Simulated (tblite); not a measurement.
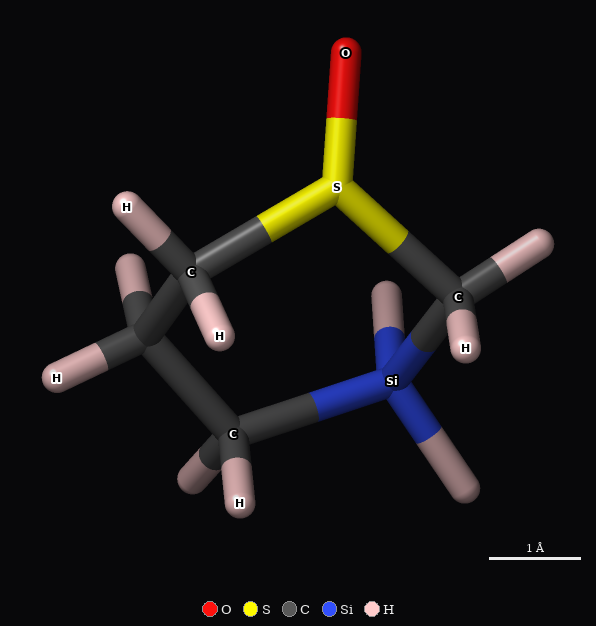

Figure 1. The structure as given in the input (stick view, seen at a tilt).

**Run report: C$_{4}$H$_{10}$OSSi, saddle-point search**

The run: saddle-point search of C$_{4}$H$_{10}$OSSi. Method and program: GFN2-xTB saddle search (eigenvector following) and harmonic vibrations, gas phase (tblite 0.8.0).

The run did not end well.

### The input
```
{"job": {"xc": "GFN2-xTB", "basis": "xTB", "kind": "saddle"}, "charge": 0, "multiplicity": 1}
O     -0.831966     2.860265     1.013463
S     -0.479418     1.776284     0.058899
C      1.243933     1.061203    -0.156325
C      1.498684    -0.273842     0.517398
C      0.604113    -1.382635    -0.047421
Si    -1.284838    -1.131354     0.138412
C     -1.715261     0.543072    -0.643663
H      1.912127     1.849226     0.175740
H      1.244297     0.979798    -1.237963
H      2.547603    -0.554889     0.372048
H      1.336112    -0.172140     1.594096
H      0.873557    -2.320825     0.441140
H      0.846165    -1.513454    -1.105215
H     -1.657377    -1.071116     1.554435
H     -1.961009    -2.232612    -0.550897
H     -1.475507     0.648654    -1.692412
H     -2.701215     0.934365    -0.431736
```

The first line tells a small driver script what to run in tblite; the rest is the geometry in Å.

Run on 1 CPU thread, shared host.

Launched with:
```bash
OMP_NUM_THREADS=1 python <driver script> task.json out
```

### Log
```
step      E/eV     max force
  0    -615.30668   5.8128
  1    -615.99893   4.4548
  2    -616.54544   2.7021
  3    -616.76527   2.0221
  4    -616.96840   1.0480
  5    -617.02289   1.2892
  6    -617.08329   0.9881
  7    -617.12949   0.8296
  8    -617.16740   0.6570
  9    -617.19780   0.4370
 10    -617.21042   0.1811
 11    -617.22616   0.1269
 12    -617.22924   0.1917
 13    -617.22400   0.1440
 14    -617.20989   0.3158
 15    -617.22100   0.0706
 16    -617.21356   0.0561
 17    -617.20206   0.0623
 18    -617.18974   0.0693
 19    -617.17670   0.0726
 20    -617.16316   0.1036
 21    -617.14911   0.0801
 22    -617.12976   0.0948
 23    -617.10938   0.0970
 24    -617.08813   0.1133
 25    -617.06601   0.1024
 26    -617.04348   0.1146
 27    -617.01998   0.1230
 28    -616.99624   0.1301
 29    -616.97262   0.1532
 30    -616.94946   0.1566
 31    -616.92694   0.1348
 32    -616.89871   0.2420
 33    -616.91769   0.1126
 34    -616.90492   0.1240
 35    -616.89318   0.1384
 36    -616.88167   0.1185
 37    -616.86609   0.1718
 38    -616.85176   0.2035
 39    -616.83869   0.2191
 40    -616.82714   0.2226
 41    -616.81666   0.1719
 42    -616.80494   0.2451
 43    -616.79646   0.2746
 44    -616.79133   0.3020
 45    -616.79001   0.2844
 46    -616.79351   0.2275
 47    -616.80290   0.1778
 48    -616.81284   0.0820
 49    -616.81794   0.1915
 50    -616.81552   0.0452
 51    -616.82192   0.0321
 52    -616.83124   0.0551
 53    -616.84122   0.0565
 54    -616.85140   0.0941
 55    -616.85859   0.1769
 56    -616.85541   0.0345
 57    -616.86148   0.0294
 58    -616.86998   0.0398
 59    -616.87843   0.0502
 60    -616.88602   0.0912
 61    -616.88104   0.0300
 62    -616.88574   0.0281
 63    -616.89220   0.0302
 64    -616.89852   0.0365
 65    -616.90463   0.0448
 66    -616.91073   0.0266
 67    -616.91884   0.0345
 68    -616.92671   0.0432
 69    -616.93418   0.0618
 70    -616.93913   0.1512
lowest wavenumbers (cm-1): -97.3 53.7 215.7 253.6 276.0 309.5
```

### Trajectory as extended XYZ (Å, eV, eV/Å), 12 frames, from step=0 to step=70
```
17
Properties=species:S:1:pos:R:3:forces:R:3 step=0 energy=-615.30668
O    -0.8320    2.8603    1.0135   -0.0290  -1.6370   1.8150
S    -0.4794    1.7763    0.0589    0.1670   3.5250  -4.6190
C     1.2439    1.0612   -0.1563   -0.2140  -0.9900   1.3560
C     1.4987   -0.2738    0.5174   -0.0020  -0.0120  -0.0070
C     0.6041   -1.3826   -0.0474   -0.0110  -0.0050  -0.0020
Si   -1.2848   -1.1314    0.1384   -0.0110  -0.0050   0.0060
C    -1.7153    0.5431   -0.6437    0.1100  -0.9180   1.4100
H     1.9121    1.8492    0.1757   -0.0140   0.0090   0.0210
H     1.2443    0.9798   -1.2380   -0.0030   0.0060   0.0080
H     2.5476   -0.5549    0.3720    0.0050   0.0180   0.0130
H     1.3361   -0.1721    1.5941    0.0070  -0.0110  -0.0110
H     0.8736   -2.3208    0.4411    0.0060   0.0030  -0.0020
H     0.8462   -1.5135   -1.1052   -0.0060   0.0090   0.0000
H    -1.6574   -1.0711    1.5544    0.0080  -0.0030   0.0110
H    -1.9610   -2.2326   -0.5509   -0.0090   0.0100  -0.0120
H    -1.4755    0.6487   -1.6924   -0.0150  -0.0060   0.0150
H    -2.7012    0.9344   -0.4317    0.0090   0.0060  -0.0010
17
Properties=species:S:1:pos:R:3:forces:R:3 step=6 energy=-617.08329
O    -0.7459    2.3913    1.2321    0.2510  -0.6950  -0.6560
S    -0.4619    1.9577   -0.1546   -0.2160   0.7020   0.5300
C     1.1805    1.0853   -0.2359   -0.0200  -0.0500   0.0430
C     1.4343   -0.2229    0.4938   -0.0560   0.0170   0.0360
C     0.5970   -1.3995   -0.0041    0.0210  -0.0170   0.0010
Si   -1.2746   -1.1043    0.1561   -0.0010  -0.0230   0.0450
C    -1.6130    0.5933   -0.6157    0.0350  -0.0170  -0.0740
H     1.8635    1.8465    0.1435    0.0410   0.0140  -0.0550
H     1.3315    0.9802   -1.3098    0.0230  -0.0590  -0.0230
H     2.4956   -0.4629    0.3571   -0.0140   0.0240   0.0780
H     1.2663   -0.0784    1.5631   -0.0540   0.0410   0.0000
H     0.8754   -2.2853    0.5718    0.0020   0.0370  -0.0510
H     0.8609   -1.6163   -1.0438   -0.0200   0.0490   0.0460
H    -1.7177   -1.0990    1.5511    0.0410  -0.0080  -0.0130
H    -1.9641   -2.1326   -0.6365   -0.0400   0.0510   0.0420
H    -1.5240    0.5794   -1.7031   -0.0410  -0.0600   0.0700
H    -2.6039    0.9675   -0.3651    0.0470  -0.0050  -0.0180
17
Properties=species:S:1:pos:R:3:forces:R:3 step=12 energy=-617.22924
O    -0.7541    1.9057    1.4012    0.0590  -0.0660  -0.1520
S    -0.4860    1.9023   -0.0428   -0.0570  -0.0330   0.1800
C     1.1827    1.1020   -0.2560   -0.0140   0.0050  -0.0080
C     1.3893   -0.1973    0.4992   -0.0080   0.0140  -0.0080
C     0.5737   -1.3549   -0.0772   -0.0020  -0.0080   0.0150
Si   -1.2753   -1.0428    0.2417   -0.0400  -0.0060  -0.0020
C    -1.5491    0.5640   -0.7349   -0.0500   0.0380  -0.0610
H     1.8682    1.8623    0.1230    0.0110  -0.0010  -0.0470
H     1.3387    0.9885   -1.3277   -0.0450  -0.0160  -0.0120
H     2.4560   -0.4427    0.4751    0.0100   0.0110  -0.0060
H     1.1139   -0.0358    1.5441    0.0040   0.0230   0.0030
H     0.9040   -2.2895    0.3758   -0.0100   0.0200   0.0350
H     0.7786   -1.4403   -1.1481    0.0090  -0.0220   0.0390
H    -1.5268   -0.8422    1.6690   -0.0190  -0.0200  -0.0750
H    -2.1362   -2.1018   -0.3036    0.0450   0.0520  -0.0070
H    -1.3090    0.4811   -1.7960   -0.0140   0.0400   0.1280
H    -2.5687    0.9413   -0.6427    0.1180  -0.0320  -0.0210
17
Properties=species:S:1:pos:R:3:forces:R:3 step=19 energy=-617.17670
O    -0.8794    1.8768    1.3852    0.0420  -0.0370   0.0210
S    -0.5317    1.8864   -0.0381    0.0100  -0.0020   0.0300
C     1.1630    1.1256   -0.1899    0.0080  -0.0020  -0.0290
C     1.4125   -0.2269    0.4580    0.0010   0.0170   0.0100
C     0.5462   -1.3564   -0.1007    0.0060   0.0020   0.0180
Si   -1.2824   -1.0078    0.2960   -0.0040  -0.0060  -0.0160
C    -1.5235    0.5308   -0.7892   -0.0030   0.0130   0.0100
H     1.8043    1.8732    0.2826    0.0120  -0.0090  -0.0710
H     1.3738    1.1103   -1.2589   -0.0370  -0.0340  -0.0150
H     2.4716   -0.4687    0.3109   -0.0090   0.0140   0.0310
H     1.2433   -0.1406    1.5337   -0.0200   0.0380  -0.0090
H     0.8810   -2.3023    0.3233    0.0010   0.0110   0.0400
H     0.6981   -1.4288   -1.1808    0.0230  -0.0190   0.0230
H    -1.4598   -0.6984    1.7110   -0.0360  -0.0370  -0.0200
H    -2.1958   -2.0772   -0.1156    0.0200   0.0030  -0.0610
H    -1.1750    0.4075   -1.8116   -0.0150   0.0320   0.0110
H    -2.5463    0.8966   -0.8157    0.0020   0.0140   0.0280
17
Properties=species:S:1:pos:R:3:forces:R:3 step=25 energy=-617.06601
O    -0.9949    2.0386    1.2396    0.0630  -0.0610   0.0070
S    -0.5433    1.8871   -0.1458    0.0010  -0.0030   0.0820
C     1.1679    1.1290   -0.1032    0.0080   0.0020  -0.0420
C     1.4322   -0.2727    0.4353    0.0000   0.0220   0.0160
C     0.5348   -1.3646   -0.1482    0.0070   0.0010   0.0210
Si   -1.2695   -0.9944    0.3336   -0.0050  -0.0080  -0.0150
C    -1.5382    0.4895   -0.8160    0.0020   0.0200   0.0140
H     1.7123    1.8508    0.5109    0.0260  -0.0040  -0.0990
H     1.5125    1.2249   -1.1333   -0.0540  -0.0450  -0.0330
H     2.4812   -0.5034    0.2128   -0.0160   0.0180   0.0460
H     1.3248   -0.2723    1.5223   -0.0330   0.0560  -0.0140
H     0.8736   -2.3327    0.2185    0.0020   0.0150   0.0450
H     0.6460   -1.3869   -1.2353    0.0260  -0.0200   0.0280
H    -1.3546   -0.5947    1.7356   -0.0450  -0.0480  -0.0160
H    -2.2143   -2.0760    0.0480    0.0130  -0.0010  -0.0740
H    -1.2109    0.3185   -1.8385    0.0010   0.0400   0.0140
H    -2.5596    0.8594   -0.8364    0.0030   0.0160   0.0210
17
Properties=species:S:1:pos:R:3:forces:R:3 step=31 energy=-616.92694
O    -1.0169    2.3126    0.9707    0.0560  -0.0980   0.0000
S    -0.5090    1.8820   -0.3346   -0.0340   0.0110   0.1300
C     1.1889    1.1265   -0.0244    0.0020   0.0140  -0.0370
C     1.4548   -0.3114    0.4209   -0.0110   0.0180   0.0120
C     0.5366   -1.3704   -0.1877    0.0050   0.0020   0.0160
Si   -1.2522   -1.0096    0.3524   -0.0060  -0.0050  -0.0130
C    -1.5881    0.4555   -0.7973    0.0060   0.0270  -0.0010
H     1.5709    1.8089    0.7380    0.0540   0.0130  -0.1000
H     1.7090    1.3375   -0.9594   -0.0640  -0.0530  -0.0620
H     2.4943   -0.5357    0.1558   -0.0040   0.0120   0.0440
H     1.3803   -0.3778    1.5081   -0.0370   0.0500   0.0100
H     0.8778   -2.3536    0.1337    0.0040   0.0090   0.0350
H     0.6220   -1.3503   -1.2766    0.0210  -0.0140   0.0180
H    -1.2981   -0.5934    1.7531   -0.0330  -0.0320  -0.0100
H    -2.1832   -2.1116    0.1021    0.0010   0.0010  -0.0530
H    -1.3934    0.2312   -1.8438    0.0250   0.0420   0.0180
H    -2.5936    0.8596   -0.7110    0.0160   0.0030  -0.0070
17
Properties=species:S:1:pos:R:3:forces:R:3 step=38 energy=-616.85176
O    -0.9473    2.5532    0.7059    0.0640  -0.1340  -0.0690
S    -0.4586    1.8682   -0.4958   -0.0670   0.0290   0.1900
C     1.2064    1.1245    0.0043    0.0030   0.0270  -0.0280
C     1.4571   -0.3212    0.4347   -0.0110   0.0120   0.0090
C     0.5508   -1.3711   -0.2062    0.0050   0.0020   0.0100
Si   -1.2417   -1.0554    0.3438   -0.0070   0.0020  -0.0090
C    -1.6317    0.4504   -0.7319   -0.0090   0.0380  -0.0270
H     1.4838    1.7959    0.8190    0.0490   0.0070  -0.0880
H     1.8241    1.3694   -0.8615   -0.0630  -0.0450  -0.0460
H     2.5010   -0.5481    0.1922   -0.0050   0.0090   0.0360
H     1.3570   -0.4012    1.5191   -0.0300   0.0360   0.0070
H     0.9021   -2.3588    0.0904    0.0030   0.0070   0.0220
H     0.6385   -1.3204   -1.2936    0.0150  -0.0070   0.0140
H    -1.3000   -0.7252    1.7685   -0.0200  -0.0160  -0.0170
H    -2.1459   -2.1622    0.0221    0.0030   0.0050  -0.0300
H    -1.5939    0.2067   -1.7937    0.0250   0.0440   0.0500
H    -2.6015    0.8952   -0.5172    0.0440  -0.0160  -0.0240
17
Properties=species:S:1:pos:R:3:forces:R:3 step=44 energy=-616.79133
O    -0.8199    2.8068    0.2541    0.0920  -0.2110  -0.1920
S    -0.3835    1.7964   -0.7212   -0.1070   0.0890   0.2680
C     1.2115    1.1218    0.0441    0.0010   0.0520  -0.0130
C     1.4551   -0.3283    0.4614   -0.0090   0.0070   0.0050
C     0.5770   -1.3710   -0.2288    0.0030   0.0030   0.0030
Si   -1.2258   -1.1214    0.3141   -0.0100   0.0110  -0.0060
C    -1.6811    0.4603   -0.6186   -0.0420   0.0590  -0.0550
H     1.3345    1.7861    0.9006    0.0190  -0.0160  -0.0670
H     1.9386    1.4146   -0.7173   -0.0530  -0.0210   0.0020
H     2.5074   -0.5536    0.2611   -0.0040   0.0060   0.0170
H     1.3100   -0.4218    1.5401   -0.0150   0.0140   0.0000
H     0.9416   -2.3618    0.0413    0.0030   0.0040   0.0040
H     0.6797   -1.2820   -1.3120    0.0070   0.0000   0.0050
H    -1.3033   -0.9292    1.7652   -0.0070  -0.0090  -0.0220
H    -2.0966   -2.2181   -0.1180    0.0060   0.0060  -0.0110
H    -1.8975    0.2285   -1.6646    0.0220   0.0500   0.1050
H    -2.5477    0.9727   -0.2016    0.0910  -0.0450  -0.0430
17
Properties=species:S:1:pos:R:3:forces:R:3 step=50 energy=-616.81552
O    -0.7334    2.8872   -0.0186   -0.0060   0.0230   0.0040
S    -0.3535    1.7258   -0.8264   -0.0040  -0.0160  -0.0280
C     1.2160    1.1188    0.0213   -0.0020  -0.0180   0.0020
C     1.4255   -0.3092    0.5133    0.0020  -0.0020   0.0080
C     0.6089   -1.3663   -0.2298    0.0040   0.0020   0.0030
Si   -1.2176   -1.1828    0.2532   -0.0060   0.0000  -0.0070
C    -1.7018    0.4812   -0.5088   -0.0250  -0.0020  -0.0040
H     1.3321    1.8298    0.8373    0.0100   0.0180   0.0050
H     1.9559    1.3594   -0.7440    0.0120  -0.0100  -0.0180
H     2.4919   -0.5366    0.4143   -0.0120   0.0050   0.0180
H     1.1855   -0.3676    1.5778   -0.0120   0.0080  -0.0100
H     0.9873   -2.3525    0.0384    0.0030   0.0010   0.0030
H     0.7546   -1.2548   -1.3055    0.0060   0.0010   0.0040
H    -1.3414   -1.1326    1.7141   -0.0040  -0.0160  -0.0140
H    -2.0507   -2.2499   -0.3069    0.0090   0.0050  -0.0130
H    -2.1180    0.3265   -1.5051   -0.0090   0.0140   0.0420
H    -2.4411    1.0234    0.0756    0.0330  -0.0120   0.0060
17
Properties=species:S:1:pos:R:3:forces:R:3 step=57 energy=-616.86148
O    -0.7049    2.9015   -0.0034    0.0020   0.0060   0.0050
S    -0.3692    1.7369   -0.8270    0.0000  -0.0020  -0.0040
C     1.2388    1.1088   -0.0760    0.0100   0.0000  -0.0070
C     1.3680   -0.2602    0.5704   -0.0020   0.0080   0.0060
C     0.6442   -1.3658   -0.1987    0.0030   0.0000   0.0060
Si   -1.2120   -1.2359    0.1696   -0.0020  -0.0050  -0.0080
C    -1.7012    0.4980   -0.4215   -0.0070   0.0010   0.0080
H     1.4940    1.8955    0.6340    0.0110  -0.0040  -0.0270
H     1.9181    1.1790   -0.9283   -0.0120  -0.0170  -0.0050
H     2.4379   -0.4878    0.6289   -0.0130   0.0080   0.0170
H     0.9928   -0.2254    1.5961   -0.0130   0.0130  -0.0090
H     1.0322   -2.3350    0.1135    0.0030   0.0030   0.0100
H     0.8590   -1.2706   -1.2642    0.0100  -0.0040   0.0080
H    -1.4170   -1.3367    1.6198   -0.0080  -0.0190  -0.0160
H    -1.9926   -2.2515   -0.5407    0.0090   0.0050  -0.0220
H    -2.2486    0.4325   -1.3617   -0.0080   0.0110   0.0240
H    -2.3395    1.0168    0.2892    0.0170  -0.0060   0.0140
17
Properties=species:S:1:pos:R:3:forces:R:3 step=63 energy=-616.89220
O    -0.6862    2.9018    0.0516    0.0040  -0.0020   0.0040
S    -0.3828    1.7568   -0.8116   -0.0010   0.0040   0.0040
C     1.2462    1.0988   -0.1421    0.0100   0.0020  -0.0090
C     1.3364   -0.2244    0.5939   -0.0010   0.0090   0.0030
C     0.6642   -1.3688   -0.1654    0.0030  -0.0010   0.0060
Si   -1.2079   -1.2603    0.1160   -0.0020  -0.0050  -0.0080
C    -1.6955    0.5076   -0.3735   -0.0070   0.0020   0.0070
H     1.5888    1.9164    0.4927    0.0080  -0.0080  -0.0280
H     1.8712    1.0660   -1.0371   -0.0160  -0.0140  -0.0020
H     2.4008   -0.4429    0.7326   -0.0110   0.0090   0.0120
H     0.8964   -0.1305    1.5898   -0.0090   0.0120  -0.0090
H     1.0502   -2.3220    0.1951    0.0000   0.0050   0.0130
H     0.9263   -1.3061   -1.2228    0.0100  -0.0070   0.0120
H    -1.4779   -1.4531    1.5466   -0.0090  -0.0170  -0.0190
H    -1.9457   -2.2336   -0.6928    0.0120   0.0090  -0.0200
H    -2.3081    0.4927   -1.2747   -0.0050   0.0090   0.0230
H    -2.2765    1.0015    0.4018    0.0160  -0.0070   0.0100
17
Properties=species:S:1:pos:R:3:forces:R:3 step=70 energy=-616.93913
O    -0.6456    2.8693    0.2680    0.0360  -0.1190  -0.0860
S    -0.4145    1.8212   -0.7345    0.0090   0.0830   0.1140
C     1.2425    1.0765   -0.2659    0.0280   0.0460  -0.0260
C     1.3042   -0.1582    0.6102   -0.0020   0.0120  -0.0110
C     0.6929   -1.3783   -0.0786    0.0090  -0.0090   0.0010
Si   -1.1983   -1.2804    0.0253    0.0150  -0.0140  -0.0020
C    -1.6869    0.5234   -0.3185    0.0350   0.0100   0.0060
H     1.7403    1.9181    0.2220   -0.0250  -0.0560  -0.0590
H     1.7308    0.8841   -1.2252   -0.0540   0.0050   0.0570
H     2.3593   -0.3475    0.8346    0.0000   0.0060   0.0040
H     0.8019    0.0335    1.5617   -0.0020   0.0100  -0.0100
H     1.0485   -2.2889    0.4047   -0.0090   0.0240   0.0050
H     1.0446   -1.4199   -1.1115    0.0030  -0.0090   0.0310
H    -1.6106   -1.6142    1.3945   -0.0100  -0.0120  -0.0140
H    -1.8368   -2.1696   -0.9482    0.0090   0.0050  -0.0180
H    -2.3627    0.5753   -1.1693   -0.0280   0.0070  -0.0270
H    -2.2096    0.9555    0.5308   -0.0140   0.0110   0.0330
```

### Outcome

```csv
quantity,value
outcome,not converged
total energy,−616.9391 eV
point group,C1
wall time,14 s
peak memory,0.2 GiB
```

The run did not converge. At least one of its steps failed, so the values that rest on that step are not results.

Hardware: one thread of Arm Neoverse V1. The machine was shared with other jobs.
